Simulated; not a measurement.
# C2H2BFO2: trial inputs and their diagnosis

3 inputs were typed for C2H2BFO2. Each is run as it stands; the log then has to tell whether the result can be used.

The runs use an electronic-structure code, Gaussian basis; the settings change from run to run.

## Step 1: The relaxed structure

An earlier PBE0-D4 in a triple-zeta def2 set relaxation fixed the geometry.

8 atoms, charge 0, spin multiplicity 1.

Atoms are counted from 1 here; the program's logs count them from 0.

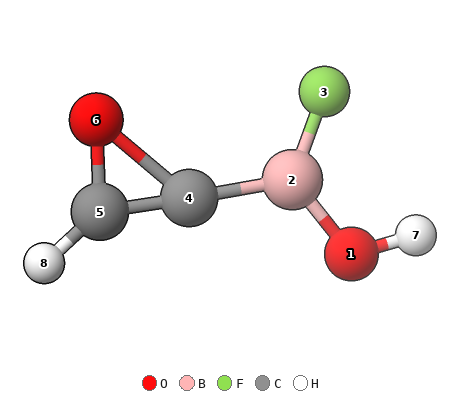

The structure; oxygen red, boron pink, fluorine green, carbon grey, hydrogen white; atoms are numbered from 1 in the order of the file.

As a file:

```
O     1.9025    0.0156   -0.6051
B     0.8661    0.4040    0.1757
F     1.0342    1.3066    1.1419
C    -0.4909   -0.2028   -0.0644
C    -1.6698   -0.7097   -0.2468
O    -2.0015    0.0718    0.7455
H     2.7258    0.4565   -0.3771
H    -2.2742   -1.3992   -0.8255
```

## Step 2: Try 1

in.yaml

```yaml
crystal:
  periodic: [true, true, true]
  atoms:
    - {symbol: O, position_ang: [1.997579, 0.016417, -0.635332]}
    - {symbol: B, position_ang: [0.909423, 0.424187, 0.184483]}
    - {symbol: F, position_ang: [1.085872, 1.371931, 1.198988]}
    - {symbol: C, position_ang: [-0.515440, -0.212889, -0.067622]}
    - {symbol: C, position_ang: [-1.753265, -0.745211, -0.259184]}
    - {symbol: O, position_ang: [-2.101584, 0.075356, 0.782826]}
    - {symbol: H, position_ang: [2.862099, 0.479312, -0.395999]}
    - {symbol: H, position_ang: [-2.387877, -1.469162, -0.866752]}
basis:
  gaussian: {orbitals: def2-SVP}
magnetization: {spin_polarized: true, initial_magnetization: 0}
hamiltonian: {xc: {name: B2GP-PLYP}}
accuracy: high
output: {forces: true}
```

The run is started by

```
> dft run in.yaml --threads 2 --pin off --events-out ev --progress --plain --max-ram 4352MiB
```

What it wrote:

```text
Error: YAML parse error: error: line 2 column 3: crystal: missing field `lattice` (a structure is typed as `lattice` and `atoms`, a molecule's as `atoms` in Å alone, or read from a run's directory, `checkpoint`)
 --> <input>:2:3
  |
1 | crystal:
2 |   periodic: [true, true, true]
  |   ^ crystal: missing field `lattice` (a structure is typed as `lattice` and `atoms`, a molecule's as `atoms` in Å alone, or read from a run's directory, `checkpoint`)
3 |   atoms:
4 |     - {symbol: O, position_ang: [1.997579, 0.016417, -0.635332]}
  |
```

Run time: 0.05 s. Hardware: 2 threads of Arm Neoverse V1, shared host.

What is wrong: Refused before any calculation. The molecule is marked periodic without a cell. Its coordinates are also moved off the relaxed structure. Cure: set periodic to false, or give a lattice.

## Step 3: Try 2

in.yaml

```yaml
crystal:
  periodic: [false, false, false]
  atoms:
    - {symbol: O, position_ang: [1.902456, 0.015636, -0.605078]}
    - {symbol: B, position_ang: [0.866117, 0.403987, 0.175699]}
    - {symbol: F, position_ang: [1.034164, 1.306601, 1.141893]}
    - {symbol: C, position_ang: [-0.490895, -0.202751, -0.064402]}
    - {symbol: C, position_ang: [-1.669776, -0.709724, -0.246841]}
    - {symbol: O, position_ang: [-2.001508, 0.071768, 0.745549]}
    - {symbol: H, position_ang: [2.725809, 0.456487, -0.377142]}
    - {symbol: H, position_ang: [-2.274168, -1.399202, -0.825478]}
basis:
  gaussian: {orbitals: x2c-TZVPPall}
hamiltonian: {xc: {name: B2PLYP}, dispersion: d2}
scf: {lower_state_search: light}
output: {forces: true}
```

Same command.

What it wrote:

```text
Error: YAML parse error: error: line 14 column 47: hamiltonian.dispersion: `d2` is not `none`, `rvv10`, `d3bj`, `d3bjatm`, `d4` or a map `{method: …, s8: …, a1: …, a2_bohr: …}` (numbers without units, a2 in bohr) or `{method: …, functional: …}`
  --> <input>:14:47
   |
12 | basis:
13 |   gaussian: {orbitals: x2c-TZVPPall}
14 | hamiltonian: {xc: {name: B2PLYP}, dispersion: d2}
   |                                               ^ hamiltonian.dispersion: `d2` is not `none`, `rvv10`, `d3bj`, `d3bjatm`, `d4` or a map `{method: …, s8: …, a1: …, a2_bohr: …}` (numbers without units, a2 in bohr) or `{method: …, functional: …}`
15 | scf: {lower_state_search: light}
16 | output: {forces: true}
   |
```

It took 0.05 s on 2 threads of Arm Neoverse V1, shared host.

What is wrong: Refused before any calculation. d2 isn't among the dispersion terms that the program offers. Fix: name d3bj, d3bjatm, d4 or rvv10, or leave the key out.

## Step 4: Try 3

in.yaml

```yaml
crystal:
  periodic: [false, false, false]
  atoms:
    - {symbol: O, position_ang: [1.902456, 0.015636, -0.605078]}
    - {symbol: B, position_ang: [0.866117, 0.403987, 0.175699]}
    - {symbol: Xx, position_ang: [1.034164, 1.306601, 1.141893]}
    - {symbol: C, position_ang: [-0.490895, -0.202751, -0.064402]}
    - {symbol: C, position_ang: [-1.669776, -0.709724, -0.246841]}
    - {symbol: O, position_ang: [-2.001508, 0.071768, 0.745549]}
    - {symbol: H, position_ang: [2.725809, 0.456487, -0.377142]}
    - {symbol: H, position_ang: [-2.274168, -1.399202, -0.825478]}
basis:
  gaussian: {orbitals: x2c-TZVPPall}
hamiltonian: {xc: {name: wB97}}
output: {forces: true}
```

Same command.

What it wrote:

```text
Error: YAML parse error: error: line 6 column 16: `Xx` is not an element symbol (H … Og, case-exact)
 --> <input>:6:16
  |
4 |     - {symbol: O, position_ang: [1.902456, 0.015636, -0.605078]}
5 |     - {symbol: B, position_ang: [0.866117, 0.403987, 0.175699]}
6 |     - {symbol: Xx, position_ang: [1.034164, 1.306601, 1.141893]}
  |                ^ `Xx` is not an element symbol (H … Og, case-exact)
7 |     - {symbol: C, position_ang: [-0.490895, -0.202751, -0.064402]}
8 |     - {symbol: C, position_ang: [-1.669776, -0.709724, -0.246841]}
  |
```

It took 0.05 s on 2 threads of Arm Neoverse V1, shared host.

Diagnosis: The program refused the input. An element symbol is wrong. Fix: correct the symbol.

## Step 5: Summary

```
try                level    ended                                                        cause    time
  1   B2GP-PLYP/def2-SVP  refused               the molecule is marked periodic without a cell  0.05 s
  2  B2PLYP/x2c-TZVPPall  refused  d2 isn't among the dispersion terms that the program offers  0.05 s
  3    wB97/x2c-TZVPPall  refused                                   an element symbol is wrong  0.05 s
```

**Reading.** 3 refused. A refusal costs next to no computing time.
